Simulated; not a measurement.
# Stretching a chain: zigzag Sn chain

Runs of a zigzag Sn chain, by PBE; each point is a run of its own. Spin–orbit coupling is left out.

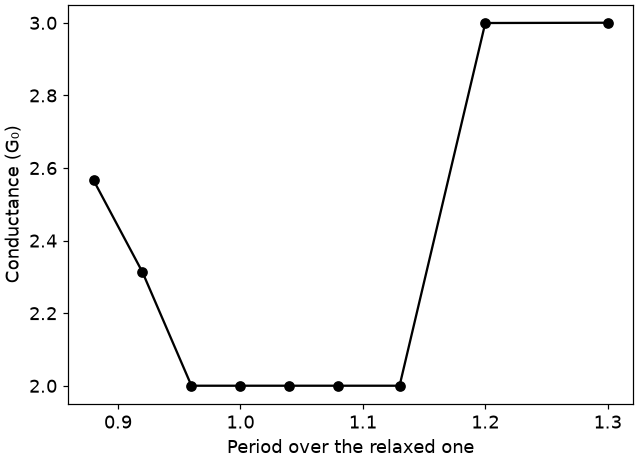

At the relaxed period the conductance is 2.00 G₀; squeezed to 0.88 of it the chain has 2.57 and drawn out to 1.30 it has 3.00. The sizes of the chain's magnetic moments add up to 0.7 μB a cell at 0.88 and 0.0 at 1.3. They change most between 0.88 and 0.92, from 0.7 to 0.0 μB, where the conductance goes from 2.57 to 2.31 G₀; runs started from other moments may change elsewhere. The atoms stay evenly spaced along the axis here, where a real chain might bend, pair up or break. The values count the open channels of a perfect chain, without contacts. Thermal smearing or an odd number of channels over both spins keeps some of them from being whole numbers.

| Period over the relaxed one | Conductance (G₀) |
| --- | --- |
| 0.88 | 2.57 |
| 0.92 | 2.31 |
| 0.96 | 2.00 |
| 1 | 2.00 |
| 1.04 | 2.00 |
| 1.08 | 2.00 |
| 1.13 | 2.00 |
| 1.2 | 3.00 |
| 1.3 | 3.00 |

Unless a measurement is named, the values are calculated.

Measured cost of this study's runs, whether or not they are used above (SCF and transmission, PBE, spin-polarised, Sn, 2 atoms, cutoff 420 eV), all on 4 threads of Arm Neoverse V1, shared host:

| k-mesh | runs | wall time |
| --- | --- | --- |
| 1×1×20 | 1 | 68 s |
| 1×1×19 | 2 | 45 to 47 s each |
| 1×1×18 | 1 | 43 s |
| 1×1×17 | 2 | 51 to 57 s each |
| 1×1×16 | 1 | 44 s |
| 1×1×15 | 1 | 39 s |
| 1×1×14 | 1 | 38 s |
